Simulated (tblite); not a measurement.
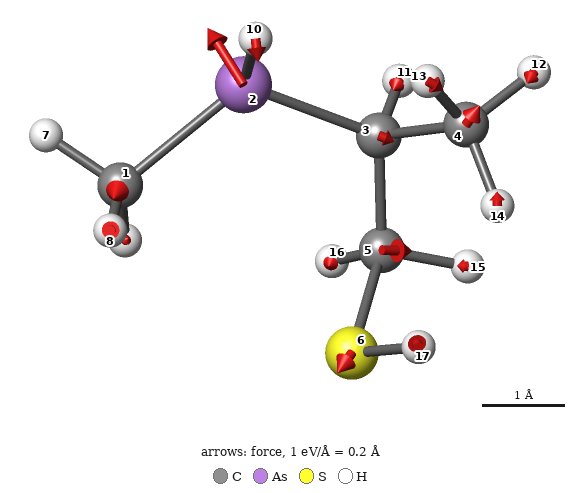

Starting geometry of C4H11AsS with the computed forces as red arrows. Style: ball-and-stick. Shown at a tilt.

Computed with GFN2-xTB geometry optimisation, gas phase (tblite 0.8.0). 

**What follows when this structure is relaxed?**

It isn't relaxed: the largest force vector, on the As atom, is 4.44 eV/Å. The final displacements have little in common with the starting forces (cosine between the two patterns 0.21). Over 134 geometry steps the energy falls by 182.8 kJ/mol. An H atom moves most after the best rigid fit: 1.55 Å. By element the largest moves are H 1.55 Å, As 0.49 Å, S 0.45 Å, C 0.33 Å. Near-neighbour distances that change, for instance: As–C 1.915 → 2.009 Å, As–H 1.572 → 1.503 Å, H–S 1.399 → 1.330 Å, C–H 1.132 → 1.088 Å. Among the angles between lasting bonds that change: C–As–H 111.8° → 94.8°, C–S–H 112.8° → 96.5°, C–As–C 115.9° → 99.8°. Among other motions, groups turn about C–C by about 55°.

Cost: the GFN2-xTB geometry optimisation behind this (17 atoms in its input) took 0.78 s (wall time) on one thread of Arm Neoverse V2, with a peak memory of 0.18 GiB. The host was shared with other jobs.
